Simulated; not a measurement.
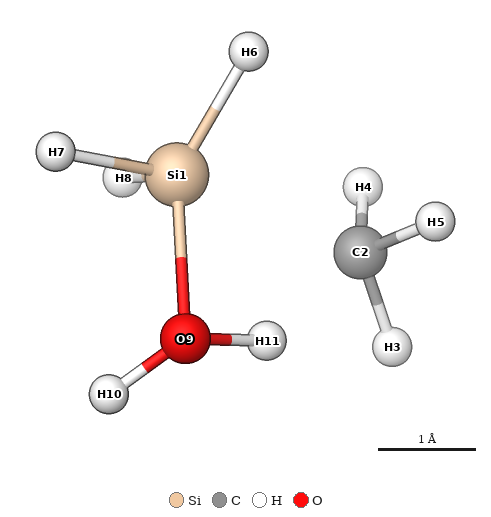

Fig. 1: The starting structure (ball-and-stick view, seen at a tilt; atoms are numbered from 1 in the order of the input). Bond lengths as drawn: C–H 1.10 to 1.12 Å, H–O 0.99 to 1.13 Å, H–Si 1.50 to 1.53 Å and O–Si 1.89 Å.

# CH₈OSi: molecular dynamics (part 1 of 4)

System: CH₈OSi.
Method: RKS LDA/6-31G*.

It belongs to a series of runs on one base structure; here: dynamics from the highest image of the converged band. Figures and captions count atoms from 1; the log counts them from 0 in places.

## Input
```yaml
crystal:
  periodic: [false, false, false]
  atoms:
    - { symbol: Si, position_ang: [-0.239766, 0.010128, 0.030101] }
    - { symbol: C, position_ang: [-0.047357, -0.103136, 2.184872] }
    - { symbol: H, position_ang: [-0.716863, -0.443403, 3.009719] }
    - { symbol: H, position_ang: [0.701366, -0.909689, 2.103875] }
    - { symbol: H, position_ang: [0.459909, 0.810045, 2.541284] }
    - { symbol: H, position_ang: [1.170254, 0.546907, 0.023658] }
    - { symbol: H, position_ang: [-0.691124, 0.469595, -1.355232] }
    - { symbol: H, position_ang: [-0.292807, -1.485791, -0.114326] }
    - { symbol: O, position_ang: [-1.841383, 0.757087, 0.686088] }
    - { symbol: H, position_ang: [-2.679964, 0.424598, 0.286094] }
    - { symbol: H, position_ang: [-1.386764, 0.275658, 1.596169] }
basis:
  gaussian: { orbitals: "6-31G*" }
hamiltonian:
  xc: lda
md:
  timestep: 0.5
  n_steps: 200
  ensemble: nve
  temperature: 100.0
  initial_velocities: maxwell_boltzmann
  seed: 5562
```

Run as:
```bash
dft run input.yaml --threads 1 --pin off --max-ram 2048MiB --backend cpu --events-out ev --progress --plain --runs-dir out
```

## Log
```
Engine: dft, x86_64-unknown-linux-gnu
Functional definition: SPW92
  exchange = slater_x
  correlation = pw_c
876 factors; their error is unknown
mean field evaluation 1: about -11022.6880 eV, gradient 6.4e1 eV
mean field evaluation 2: about -11006.3116 eV, gradient 1.0e2 eV
mean field evaluation 4: about -11031.1342 eV, gradient 9.2e0 eV
mean field evaluation 8: about -11031.2539 eV, gradient 1.8e-1 eV
mean field evaluation 16: about -11031.2540 eV, gradient 1.4e-5 eV
mean field -11031.25401328 eV, -405.3911077356 hartree, gradient 1.4e-5 eV, S^2 0.000000; 0 other end points of the search recorded, 0 dependent functions left out
the calculation of the forces begins
reference -11031.25404146 eV, -405.3911087712 hartree; 18, 18 occupied and 47, 47 virtual orbitals, 876 factors
md step     0: t =     0.00 fs  T =   100.0 K  F+E_penalty+E_count = -11031.25401328 eV  E_kin = 0.116334 eV  conserved = -11031.13767928 eV  (25 SCF iters)
these checks for a lower state are left out or cut short: starts, cluster_reference, orbital_swaps, neighbouring_geometries, increment
876 factors; their error is unknown
mean field -11031.25177712 eV, -405.3910255582 hartree, gradient 2.0e-5 eV, S^2 0.000000; 0 other end points of the search recorded, 0 dependent functions left out
the calculation of the forces begins
reference -11031.25180530 eV, -405.3910265936 hartree; 18, 18 occupied and 47, 47 virtual orbitals, 876 factors
md step     1: t =     0.50 fs  T =    98.1 K  F+E_penalty+E_count = -11031.25177712 eV  E_kin = 0.114129 eV  conserved = -11031.13764854 eV  (28 SCF iters)
[... from here on the SCF iterations and repeated set-up lines of each step are left out, up to the last step ...]
md step     2: t =     1.00 fs  T =    92.7 K  F+E_penalty+E_count = -11031.24537429 eV  E_kin = 0.107829 eV  conserved = -11031.13754568 eV  (28 SCF iters)
md step     3: t =     1.50 fs  T =    85.1 K  F+E_penalty+E_count = -11031.23644303 eV  E_kin = 0.099043 eV  conserved = -11031.13739996 eV  (28 SCF iters)
md step     4: t =     2.00 fs  T =    77.4 K  F+E_penalty+E_count = -11031.22727557 eV  E_kin = 0.090017 eV  conserved = -11031.13725896 eV  (28 SCF iters)
md step     5: t =     2.50 fs  T =    71.3 K  F+E_penalty+E_count = -11031.22007803 eV  E_kin = 0.082907 eV  conserved = -11031.13717116 eV  (28 SCF iters)
md step     6: t =     3.00 fs  T =    68.0 K  F+E_penalty+E_count = -11031.21622276 eV  E_kin = 0.079057 eV  conserved = -11031.13716565 eV  (22 SCF iters)
md step     7: t =     3.50 fs  T =    67.5 K  F+E_penalty+E_count = -11031.21580296 eV  E_kin = 0.078564 eV  conserved = -11031.13723884 eV  (28 SCF iters)
md step     8: t =     4.00 fs  T =    69.0 K  F+E_penalty+E_count = -11031.21768540 eV  E_kin = 0.080328 eV  conserved = -11031.13735699 eV  (28 SCF iters)
md step     9: t =     4.50 fs  T =    71.0 K  F+E_penalty+E_count = -11031.22002692 eV  E_kin = 0.082555 eV  conserved = -11031.13747224 eV  (28 SCF iters)
md step    10: t =     5.00 fs  T =    71.8 K  F+E_penalty+E_count = -11031.22101347 eV  E_kin = 0.083471 eV  conserved = -11031.13754242 eV  (28 SCF iters)
md step    11: t =     5.50 fs  T =    70.5 K  F+E_penalty+E_count = -11031.21951471 eV  E_kin = 0.081968 eV  conserved = -11031.13754652 eV  (28 SCF iters)
md step    12: t =     6.00 fs  T =    67.0 K  F+E_penalty+E_count = -11031.21542596 eV  E_kin = 0.077938 eV  conserved = -11031.13748780 eV  (29 SCF iters)
md step    13: t =     6.50 fs  T =    62.1 K  F+E_penalty+E_count = -11031.20963286 eV  E_kin = 0.072245 eV  conserved = -11031.13738824 eV  (29 SCF iters)
md step    14: t =     7.00 fs  T =    57.1 K  F+E_penalty+E_count = -11031.20367237 eV  E_kin = 0.066392 eV  conserved = -11031.13728008 eV  (29 SCF iters)
md step    15: t =     7.50 fs  T =    53.3 K  F+E_penalty+E_count = -11031.19923307 eV  E_kin = 0.062038 eV  conserved = -11031.13719473 eV  (29 SCF iters)
md step    16: t =     8.00 fs  T =    52.0 K  F+E_penalty+E_count = -11031.19765665 eV  E_kin = 0.060501 eV  conserved = -11031.13715540 eV  (29 SCF iters)
md step    17: t =     8.50 fs  T =    53.6 K  F+E_penalty+E_count = -11031.19956784 eV  E_kin = 0.062396 eV  conserved = -11031.13717202 eV  (26 SCF iters)
md step    18: t =     9.00 fs  T =    58.0 K  F+E_penalty+E_count = -11031.20471490 eV  E_kin = 0.067475 eV  conserved = -11031.13723969 eV  (29 SCF iters)
md step    19: t =     9.50 fs  T =    64.2 K  F+E_penalty+E_count = -11031.21204689 eV  E_kin = 0.074707 eV  conserved = -11031.13734029 eV  (29 SCF iters)
md step    20: t =    10.00 fs  T =    71.0 K  F+E_penalty+E_count = -11031.22000271 eV  E_kin = 0.082556 eV  conserved = -11031.13744665 eV  (29 SCF iters)
md step    21: t =    10.50 fs  T =    76.9 K  F+E_penalty+E_count = -11031.22694519 eV  E_kin = 0.089417 eV  conserved = -11031.13752806 eV  (29 SCF iters)
md step    22: t =    11.00 fs  T =    80.9 K  F+E_penalty+E_count = -11031.23164513 eV  E_kin = 0.094087 eV  conserved = -11031.13755804 eV  (29 SCF iters)
md step    23: t =    11.50 fs  T =    82.7 K  F+E_penalty+E_count = -11031.23369414 eV  E_kin = 0.096172 eV  conserved = -11031.13752225 eV  (29 SCF iters)
md step    24: t =    12.00 fs  T =    82.8 K  F+E_penalty+E_count = -11031.23371754 eV  E_kin = 0.096291 eV  conserved = -11031.13742608 eV  (29 SCF iters)
md step    25: t =    12.50 fs  T =    82.5 K  F+E_penalty+E_count = -11031.23327671 eV  E_kin = 0.095980 eV  conserved = -11031.13729674 eV  (29 SCF iters)
md step    26: t =    13.00 fs  T =    83.6 K  F+E_penalty+E_count = -11031.23442963 eV  E_kin = 0.097252 eV  conserved = -11031.13717801 eV  (29 SCF iters)
md step    27: t =    13.50 fs  T =    87.6 K  F+E_penalty+E_count = -11031.23904735 eV  E_kin = 0.101933 eV  conserved = -11031.13711470 eV  (29 SCF iters)
md step    28: t =    14.00 fs  T =    95.4 K  F+E_penalty+E_count = -11031.24812454 eV  E_kin = 0.110992 eV  conserved = -11031.13713304 eV  (28 SCF iters)
md step    29: t =    14.50 fs  T =   106.7 K  F+E_penalty+E_count = -11031.26137652 eV  E_kin = 0.124148 eV  conserved = -11031.13722866 eV  (29 SCF iters)
md step    30: t =    15.00 fs  T =   120.3 K  F+E_penalty+E_count = -11031.27731459 eV  E_kin = 0.139948 eV  conserved = -11031.13736652 eV  (29 SCF iters)
md step    31: t =    15.50 fs  T =   134.3 K  F+E_penalty+E_count = -11031.29378547 eV  E_kin = 0.156289 eV  conserved = -11031.13749674 eV  (29 SCF iters)
md step    32: t =    16.00 fs  T =   147.1 K  F+E_penalty+E_count = -11031.30874218 eV  E_kin = 0.171167 eV  conserved = -11031.13757541 eV  (29 SCF iters)
md step    33: t =    16.50 fs  T =   157.6 K  F+E_penalty+E_count = -11031.32093010 eV  E_kin = 0.183350 eV  conserved = -11031.13758020 eV  (29 SCF iters)
md step    34: t =    17.00 fs  T =   165.7 K  F+E_penalty+E_count = -11031.33024393 eV  E_kin = 0.192728 eV  conserved = -11031.13751564 eV  (29 SCF iters)
md step    35: t =    17.50 fs  T =   172.1 K  F+E_penalty+E_count = -11031.33767264 eV  E_kin = 0.200266 eV  conserved = -11031.13740705 eV  (26 SCF iters)
md step    36: t =    18.00 fs  T =   178.5 K  F+E_penalty+E_count = -11031.34491270 eV  E_kin = 0.207623 eV  conserved = -11031.13728966 eV  (28 SCF iters)
md step    37: t =    18.50 fs  T =   186.2 K  F+E_penalty+E_count = -11031.35381912 eV  E_kin = 0.216622 eV  conserved = -11031.13719676 eV  (28 SCF iters)
md step    38: t =    19.00 fs  T =   196.6 K  F+E_penalty+E_count = -11031.36587837 eV  E_kin = 0.228727 eV  conserved = -11031.13715097 eV  (28 SCF iters)
md step    39: t =    19.50 fs  T =   210.3 K  F+E_penalty+E_count = -11031.38184345 eV  E_kin = 0.244683 eV  conserved = -11031.13716022 eV  (28 SCF iters)
md step    40: t =    20.00 fs  T =   227.3 K  F+E_penalty+E_count = -11031.40159977 eV  E_kin = 0.264382 eV  conserved = -11031.13721788 eV  (28 SCF iters)
md step    41: t =    20.50 fs  T =   246.7 K  F+E_penalty+E_count = -11031.42426311 eV  E_kin = 0.286957 eV  conserved = -11031.13730591 eV  (28 SCF iters)
md step    42: t =    21.00 fs  T =   267.4 K  F+E_penalty+E_count = -11031.44846158 eV  E_kin = 0.311062 eV  conserved = -11031.13739975 eV  (28 SCF iters)
md step    43: t =    21.50 fs  T =   288.2 K  F+E_penalty+E_count = -11031.47272570 eV  E_kin = 0.335252 eV  conserved = -11031.13747321 eV  (28 SCF iters)
md step    44: t =    22.00 fs  T =   308.1 K  F+E_penalty+E_count = -11031.49589962 eV  E_kin = 0.358394 eV  conserved = -11031.13750536 eV  (27 SCF iters)
md step    45: t =    22.50 fs  T =   326.6 K  F+E_penalty+E_count = -11031.51747297 eV  E_kin = 0.379987 eV  conserved = -11031.13748578 eV  (27 SCF iters)
md step    46: t =    23.00 fs  T =   344.1 K  F+E_penalty+E_count = -11031.53773944 eV  E_kin = 0.400320 eV  conserved = -11031.13741984 eV  (27 SCF iters)
md step    47: t =    23.50 fs  T =   361.4 K  F+E_penalty+E_count = -11031.55770943 eV  E_kin = 0.420380 eV  conserved = -11031.13732916 eV  (27 SCF iters)
md step    48: t =    24.00 fs  T =   379.5 K  F+E_penalty+E_count = -11031.57877259 eV  E_kin = 0.441526 eV  conserved = -11031.13724619 eV  (27 SCF iters)
md step    49: t =    24.50 fs  T =   399.7 K  F+E_penalty+E_count = -11031.60219854 eV  E_kin = 0.464995 eV  conserved = -11031.13720320 eV  (27 SCF iters)
md step    50: t =    25.00 fs  T =   422.4 K  F+E_penalty+E_count = -11031.62864675 eV  E_kin = 0.491427 eV  conserved = -11031.13721944 eV  (27 SCF iters)
md step    51: t =    25.50 fs  T =   447.5 K  F+E_penalty+E_count = -11031.65787909 eV  E_kin = 0.520586 eV  conserved = -11031.13729262 eV  (27 SCF iters)
md step    52: t =    26.00 fs  T =   474.0 K  F+E_penalty+E_count = -11031.68880244 eV  E_kin = 0.551404 eV  conserved = -11031.13739886 eV  (27 SCF iters)
md step    53: t =    26.50 fs  T =   500.6 K  F+E_penalty+E_count = -11031.71983715 eV  E_kin = 0.582335 eV  conserved = -11031.13750233 eV  (27 SCF iters)
md step    54: t =    27.00 fs  T =   526.0 K  F+E_penalty+E_count = -11031.74946608 eV  E_kin = 0.611896 eV  conserved = -11031.13756965 eV  (27 SCF iters)
md step    55: t =    27.50 fs  T =   549.4 K  F+E_penalty+E_count = -11031.77674315 eV  E_kin = 0.639161 eV  conserved = -11031.13758254 eV  (27 SCF iters)
md step    56: t =    28.00 fs  T =   570.8 K  F+E_penalty+E_count = -11031.80156539 eV  E_kin = 0.664021 eV  conserved = -11031.13754421 eV  (26 SCF iters)
md step    57: t =    28.50 fs  T =   590.7 K  F+E_penalty+E_count = -11031.82461988 eV  E_kin = 0.687144 eV  conserved = -11031.13747577 eV  (28 SCF iters)
md step    58: t =    29.00 fs  T =   610.0 K  F+E_penalty+E_count = -11031.84705610 eV  E_kin = 0.709650 eV  conserved = -11031.13740584 eV  (28 SCF iters)
md step    59: t =    29.50 fs  T =   629.8 K  F+E_penalty+E_count = -11031.87003570 eV  E_kin = 0.732675 eV  conserved = -11031.13736040 eV  (29 SCF iters)
md step    60: t =    30.00 fs  T =   650.7 K  F+E_penalty+E_count = -11031.89433020 eV  E_kin = 0.756977 eV  conserved = -11031.13735323 eV  (28 SCF iters)
md step    61: t =    30.50 fs  T =   672.8 K  F+E_penalty+E_count = -11031.92009850 eV  E_kin = 0.782714 eV  conserved = -11031.13738445 eV  (28 SCF iters)
md step    62: t =    31.00 fs  T =   695.8 K  F+E_penalty+E_count = -11031.94687982 eV  E_kin = 0.809436 eV  conserved = -11031.13744382 eV  (28 SCF iters)
md step    63: t =    31.50 fs  T =   718.8 K  F+E_penalty+E_count = -11031.97375549 eV  E_kin = 0.836240 eV  conserved = -11031.13751568 eV  (28 SCF iters)
md step    64: t =    32.00 fs  T =   741.0 K  F+E_penalty+E_count = -11031.99959164 eV  E_kin = 0.862006 eV  conserved = -11031.13758600 eV  (29 SCF iters)
md step    65: t =    32.50 fs  T =   761.3 K  F+E_penalty+E_count = -11032.02327208 eV  E_kin = 0.885628 eV  conserved = -11031.13764434 eV  (26 SCF iters)
md step    66: t =    33.00 fs  T =   779.0 K  F+E_penalty+E_count = -11032.04387990 eV  E_kin = 0.906197 eV  conserved = -11031.13768299 eV  (27 SCF iters)
md step    67: t =    33.50 fs  T =   793.5 K  F+E_penalty+E_count = -11032.06083162 eV  E_kin = 0.923136 eV  conserved = -11031.13769560 eV  (27 SCF iters)
md step    68: t =    34.00 fs  T =   804.8 K  F+E_penalty+E_count = -11032.07398217 eV  E_kin = 0.936305 eV  conserved = -11031.13767749 eV  (27 SCF iters)
md step    69: t =    34.50 fs  T =   813.2 K  F+E_penalty+E_count = -11032.08369274 eV  E_kin = 0.946064 eV  conserved = -11031.13762924 eV  (27 SCF iters)
md step    70: t =    35.00 fs  T =   819.4 K  F+E_penalty+E_count = -11032.09080878 eV  E_kin = 0.953248 eV  conserved = -11031.13756114 eV  (27 SCF iters)
md step    71: t =    35.50 fs  T =   824.3 K  F+E_penalty+E_count = -11032.09648505 eV  E_kin = 0.958991 eV  conserved = -11031.13749439 eV  (26 SCF iters)
md step    72: t =    36.00 fs  T =   829.0 K  F+E_penalty+E_count = -11032.10185023 eV  E_kin = 0.964396 eV  conserved = -11031.13745456 eV  (27 SCF iters)
md step    73: t =    36.50 fs  T =   833.9 K  F+E_penalty+E_count = -11032.10761084 eV  E_kin = 0.970151 eV  conserved = -11031.13745952 eV  (27 SCF iters)
md step    74: t =    37.00 fs  T =   839.2 K  F+E_penalty+E_count = -11032.11377576 eV  E_kin = 0.976267 eV  conserved = -11031.13750870 eV  (25 SCF iters)
md step    75: t =    37.50 fs  T =   844.2 K  F+E_penalty+E_count = -11032.11966523 eV  E_kin = 0.982085 eV  conserved = -11031.13758055 eV  (27 SCF iters)
md step    76: t =    38.00 fs  T =   848.1 K  F+E_penalty+E_count = -11032.12423788 eV  E_kin = 0.986596 eV  conserved = -11031.13764219 eV  (26 SCF iters)
md step    77: t =    38.50 fs  T =   850.1 K  F+E_penalty+E_count = -11032.12659122 eV  E_kin = 0.988927 eV  conserved = -11031.13766420 eV  (26 SCF iters)
md step    78: t =    39.00 fs  T =   849.9 K  F+E_penalty+E_count = -11032.12640117 eV  E_kin = 0.988765 eV  conserved = -11031.13763623 eV  (27 SCF iters)
md step    79: t =    39.50 fs  T =   848.0 K  F+E_penalty+E_count = -11032.12409537 eV  E_kin = 0.986528 eV  conserved = -11031.13756705 eV  (27 SCF iters)
md step    80: t =    40.00 fs  T =   845.2 K  F+E_penalty+E_count = -11032.12072485 eV  E_kin = 0.983246 eV  conserved = -11031.13747908 eV  (27 SCF iters)
md step    81: t =    40.50 fs  T =   842.6 K  F+E_penalty+E_count = -11032.11763170 eV  E_kin = 0.980235 eV  conserved = -11031.13739674 eV  (27 SCF iters)
md step    82: t =    41.00 fs  T =   841.3 K  F+E_penalty+E_count = -11032.11608121 eV  E_kin = 0.978744 eV  conserved = -11031.13733676 eV  (27 SCF iters)
md step    83: t =    41.50 fs  T =   842.1 K  F+E_penalty+E_count = -11032.11699230 eV  E_kin = 0.979685 eV  conserved = -11031.13730760 eV  (27 SCF iters)
md step    84: t =    42.00 fs  T =   845.4 K  F+E_penalty+E_count = -11032.12080466 eV  E_kin = 0.983495 eV  conserved = -11031.13730965 eV  (26 SCF iters)
md step    85: t =    42.50 fs  T =   851.1 K  F+E_penalty+E_count = -11032.12746935 eV  E_kin = 0.990131 eV  conserved = -11031.13733839 eV  (26 SCF iters)
md step    86: t =    43.00 fs  T =   858.9 K  F+E_penalty+E_count = -11032.13652612 eV  E_kin = 0.999141 eV  conserved = -11031.13738522 eV  (27 SCF iters)
md step    87: t =    43.50 fs  T =   868.0 K  F+E_penalty+E_count = -11032.14724929 eV  E_kin = 1.009812 eV  conserved = -11031.13743733 eV  (27 SCF iters)
md step    88: t =    44.00 fs  T =   878.0 K  F+E_penalty+E_count = -11032.15885103 eV  E_kin = 1.021370 eV  conserved = -11031.13748073 eV  (26 SCF iters)
md step    89: t =    44.50 fs  T =   888.1 K  F+E_penalty+E_count = -11032.17070580 eV  E_kin = 1.033203 eV  conserved = -11031.13750277 eV  (26 SCF iters)
md step    90: t =    45.00 fs  T =   898.3 K  F+E_penalty+E_count = -11032.18254139 eV  E_kin = 1.045044 eV  conserved = -11031.13749763 eV  (27 SCF iters)
md step    91: t =    45.50 fs  T =   908.6 K  F+E_penalty+E_count = -11032.19452240 eV  E_kin = 1.057053 eV  conserved = -11031.13746895 eV  (26 SCF iters)
md step    92: t =    46.00 fs  T =   919.5 K  F+E_penalty+E_count = -11032.20717763 eV  E_kin = 1.069746 eV  conserved = -11031.13743145 eV  (27 SCF iters)
md step    93: t =    46.50 fs  T =   931.6 K  F+E_penalty+E_count = -11032.22116164 eV  E_kin = 1.083755 eV  conserved = -11031.13740683 eV  (25 SCF iters)
md step    94: t =    47.00 fs  T =   945.1 K  F+E_penalty+E_count = -11032.23691015 eV  E_kin = 1.099494 eV  conserved = -11031.13741609 eV  (26 SCF iters)
md step    95: t =    47.50 fs  T =   960.0 K  F+E_penalty+E_count = -11032.25431390 eV  E_kin = 1.116845 eV  conserved = -11031.13746901 eV  (25 SCF iters)
md step    96: t =    48.00 fs  T =   975.7 K  F+E_penalty+E_count = -11032.27257197 eV  E_kin = 1.135016 eV  conserved = -11031.13755596 eV  (27 SCF iters)
md step    97: t =    48.50 fs  T =   990.8 K  F+E_penalty+E_count = -11032.29034311 eV  E_kin = 1.152694 eV  conserved = -11031.13764918 eV  (27 SCF iters)
md step    98: t =    49.00 fs  T =  1004.4 K  F+E_penalty+E_count = -11032.30617387 eV  E_kin = 1.168460 eV  conserved = -11031.13771429 eV  (26 SCF iters)
md step    99: t =    49.50 fs  T =  1015.4 K  F+E_penalty+E_count = -11032.31902236 eV  E_kin = 1.181295 eV  conserved = -11031.13772760 eV  (27 SCF iters)
md step   100: t =    50.00 fs  T =  1023.7 K  F+E_penalty+E_count = -11032.32862025 eV  E_kin = 1.190932 eV  conserved = -11031.13768855 eV  (27 SCF iters)
md step   101: t =    50.50 fs  T =  1029.7 K  F+E_penalty+E_count = -11032.33549537 eV  E_kin = 1.197878 eV  conserved = -11031.13761741 eV  (27 SCF iters)
md step   102: t =    51.00 fs  T =  1034.2 K  F+E_penalty+E_count = -11032.34066966 eV  E_kin = 1.203126 eV  conserved = -11031.13754385 eV  (27 SCF iters)
md step   103: t =    51.50 fs  T =  1038.1 K  F+E_penalty+E_count = -11032.34520717 eV  E_kin = 1.207714 eV  conserved = -11031.13749356 eV  (27 SCF iters)
md step   104: t =    52.00 fs  T =  1042.1 K  F+E_penalty+E_count = -11032.34982946 eV  E_kin = 1.212353 eV  conserved = -11031.13747665 eV  (27 SCF iters)
md step   105: t =    52.50 fs  T =  1046.3 K  F+E_penalty+E_count = -11032.35474837 eV  E_kin = 1.217259 eV  conserved = -11031.13748929 eV  (25 SCF iters)
md step   106: t =    53.00 fs  T =  1050.6 K  F+E_penalty+E_count = -11032.35971881 eV  E_kin = 1.222199 eV  conserved = -11031.13751960 eV  (27 SCF iters)
md step   107: t =    53.50 fs  T =  1054.4 K  F+E_penalty+E_count = -11032.36422424 eV  E_kin = 1.226670 eV  conserved = -11031.13755414 eV  (27 SCF iters)
```

The LDA/6-31G* dynamics run behind this (11 atoms in its input) took 3.2 min of wall time on one thread of Intel Xeon at 2.6 GHz (Ice Lake), with a peak memory of 0.14 GiB. The host was shared, and the program was a development build.
